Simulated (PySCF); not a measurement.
# One shape, several levels: ZnHOF (SMILES [OH][Zn][F])

We compute a comparison of 4 runs (HF/3-21G, HF/def2-TZVP, PBE0/def2-SVP, TPSSh/def2-SVPD) of ZnHOF. 

The results are computed with PySCF 2.14.0.

1 further run of the same task is left out (it didn't finish).

### Step 1. The system as given

ZnHOF: 4 atoms, total charge 0, spin state singlet. SMILES: `[OH][Zn][F]`. The coordinates come from a PBE0-D4/def2-TZVP relaxation.

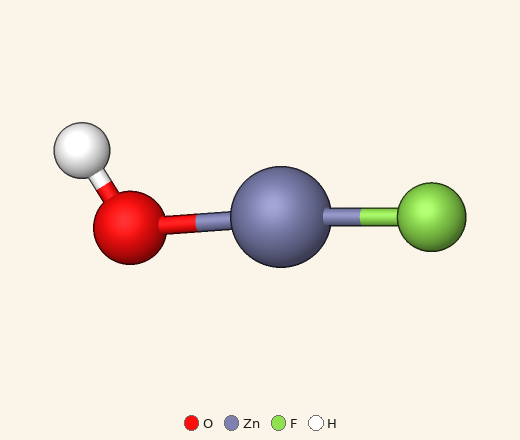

The structure, seen from a chosen angle (oxygen red, zinc blue, fluorine green, hydrogen white).

### Step 2. Energy and forces at HF/3-21G (run 1)

File input.xyz:

```xyz
4
FHOZn
O     -1.142400     0.290900    -0.276000
Zn     0.408800    -0.296000     0.310600
F      1.882200    -0.937700     0.974300
H     -1.093100     0.882500    -1.029300
```

File job.py:

```python
from pyscf import gto

mol = gto.M(
    atom='input.xyz',
    charge=0,
    spin=0,
    basis='3-21g',
    max_memory=1860,
    verbose=4,
)

mf = mol.RHF()
mf.conv_tol = 1e-10
mf.kernel()
if not mf.converged:
    mf = mf.newton().run(mf.mo_coeff, mf.mo_occ)

e_final = mf.e_tot
print('Final energy', e_final)
grad = mf.nuc_grad_method().kernel()
mf.analyze()
```

Launch:

```sh
$ OMP_NUM_THREADS=1 python job.py
```

The log of the run:

```text
PySCF version 2.14.0

[... 75 lines left out ...]
One-electron Energy =                -3072.593653111766343
[... 11 lines left out ...]
MO #7   energy= -20.4062460746271  occ= 2
[... 9 lines left out ...]
MO #17  energy= -0.733534927888707 occ= 2
[... 9 lines left out ...]
MO #27  energy= 0.0853978452918272 occ= 0
[... 9 lines left out ...]
MO #37  energy= 2.0938183640274    occ= 0
[... 9 lines left out ...]
MO #47  energy= 4.63930552381601   occ= 0
[... 54 lines left out ...]
Dipole moment(X, Y, Z, Debye): -0.11904,  1.42912, -1.79572
```

Wall time 1.7 s (1 thread of Intel Xeon at 2.70GHz, shared host); peak memory 0.12 GiB.

### Step 3. Energy and gradient at HF/def2-TZVP (run 2)

File calc.py:

```python
from pyscf import gto

mol = gto.Mole()
mol.atom = '''
O       -1.142400       0.290900      -0.276000
Zn       0.408800      -0.296000       0.310600
F        1.882200      -0.937700       0.974300
H       -1.093100       0.882500      -1.029300
'''
mol.charge = 0
mol.basis = 'def2-tzvp'
mol.verbose = 3
mol.max_memory = 1860
mol.build()

calc0 = mol.RHF()
calc0.conv_tol = 1e-10
calc0.kernel()
if not calc0.converged:
    calc0 = calc0.newton().run(calc0.mo_coeff, calc0.mo_occ)

e_tot = calc0.e_tot
print('E(%s) = %.9f' % ('HF', e_tot))
grad = calc0.nuc_grad_method().kernel()
calc0.analyze()
```

Launch:

```sh
$ OMP_NUM_THREADS=1 python calc.py
```

The log of the run:

```text
converged SCF energy = -1952.80833178726
[... 24 lines left out ...]
MO #16  energy= -0.848968187862575 occ= 2
[... 19 lines left out ...]
MO #36  energy= 0.458252607979527  occ= 0
[... 19 lines left out ...]
MO #56  energy= 1.93401540639472   occ= 0
[... 19 lines left out ...]
MO #76  energy= 4.17758890470225   occ= 0
[... 19 lines left out ...]
MO #96  energy= 7.00964735486363   occ= 0
[... 19 lines left out ...]
MO #116 energy= 58.64196147554     occ= 0
[... 5 lines left out ...]
Dipole moment(X, Y, Z, Debye): -0.36715,  1.31530, -1.62681
```

It took 26 s on 1 thread of Intel Xeon at 2.70GHz, shared host; peak memory 0.29 GiB.

Run 3 isn't shown in full; the table further down has it.

### Step 4. Energy and forces at TPSSh/def2-SVPD (run 4)

Changes to input.xyz since step 2:

```diff
@@ -1,3 +1,3 @@
 4
-FHOZn
+
 O     -1.142400     0.290900    -0.276000
```

File run.py:

```python
from pyscf import gto, dft

molecule = gto.M(
    atom='input.xyz',
    basis='def2-svpd',
    max_memory=1860,
    verbose=4,
)

mf = dft.RKS(molecule, xc='tpssh')
mf.conv_tol = 1e-10
mf.grids.level = 5
mf.kernel()
if not mf.converged:
    mf = mf.newton().run(mf.mo_coeff, mf.mo_occ)

e_final = mf.e_tot
print('E = %.10f Eh' % e_final)
grad = mf.nuc_grad_method().kernel()
dip = mf.dip_moment()
pop, q = mf.mulliken_pop()
```

Launch:

```sh
$ OMP_NUM_THREADS=1 python run.py
```

The log of the run:

```text
PySCF version 2.14.0

[... 73 lines left out ...]
converged SCF energy = -1954.72985235235
[... 12 lines left out ...]
Dipole moment(X, Y, Z, Debye): -0.50613,  1.15549, -1.41072
[... 93 lines left out ...]
charge of    3H =      0.14627
```

It took 34 s on 1 thread of Intel Xeon at 2.70GHz, shared host; peak memory 0.86 GiB.

### Step 5. All runs side by side

```
run            level  integration grid   energy (Eh)  dipole moment (D)  HOMO energy (eV)  LUMO energy (eV)  wall time
  1         HF/3-21G                 –  -1942.981649               2.30            -12.18              1.43      1.7 s
  2     HF/def2-TZVP                 –  -1952.808332               2.12            -13.03              1.28       26 s
  3    PBE0/def2-SVP                 5  -1954.275560               2.01             -8.15             -1.07       19 s
  4  TPSSh/def2-SVPD                 5  -1954.729852               1.89             -7.91             -1.90       34 s
```

### Step 6. Outcome

```
                       quantity           value
            run 4: total energy  -1954.72985 Eh
           run 4: dipole moment          1.89 D
             run 4: HOMO energy        -7.91 eV
             run 4: LUMO energy        -1.90 eV
           run 4: HOMO–LUMO gap         6.01 eV
run 4: largest force on an atom      0.451 eV/Å
```

What this shows: The dipole moment (its size) runs from 1.89 D (TPSSh/def2-SVPD) to 2.30 D (HF/3-21G). The two ends differ in method and basis. The HOMO–LUMO gap runs from 6.01 eV (TPSSh/def2-SVPD) to 14.31 eV (HF/def2-TZVP). Totals of different functionals can't be ranked against each other. All runs together took 82 s, the longest 34 s.
